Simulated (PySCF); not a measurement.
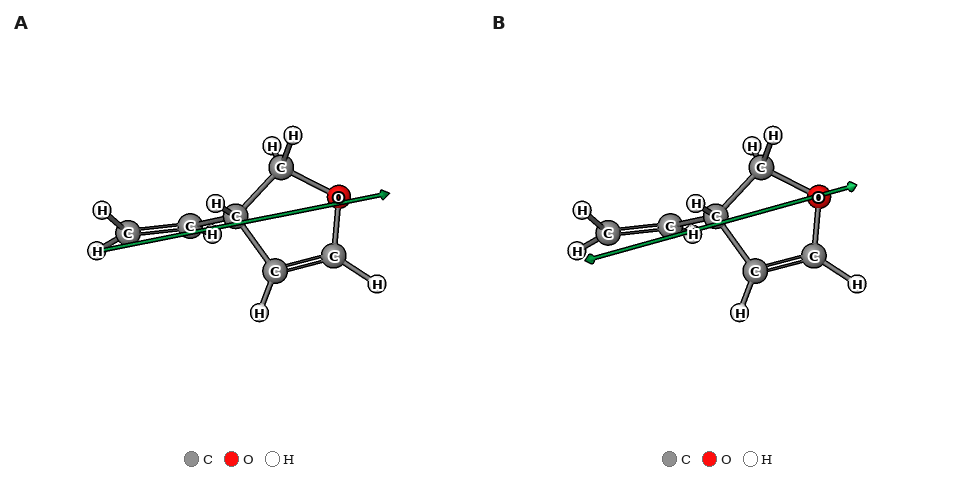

The double arrows show the directions of two transition dipoles from the ground state (lengths mean nothing). Geometry: a distorted geometry made from a computed GFN2-xTB structure, not a minimum. Method: TDDFT B3LYP/def2-SVPD, vertical, gas phase, core orbitals frozen in the response (PySCF 2.14.0).

One belongs to singlet state 2 and one to singlet state 3. Which is which?

A: state 3, 5.83 eV (213 nm), oscillator strength 0.10, of mixed character, with the largest part HOMO → LUMO+2 (weight 0.44).
B: state 2, 5.39 eV (230 nm), oscillator strength 0.029, mainly HOMO → LUMO+1 (weight 0.61).

Cost: the TDDFT B3LYP/def2-SVPD run behind this (15 atoms in its input) took 28 s of wall time on one thread (processor not recorded).
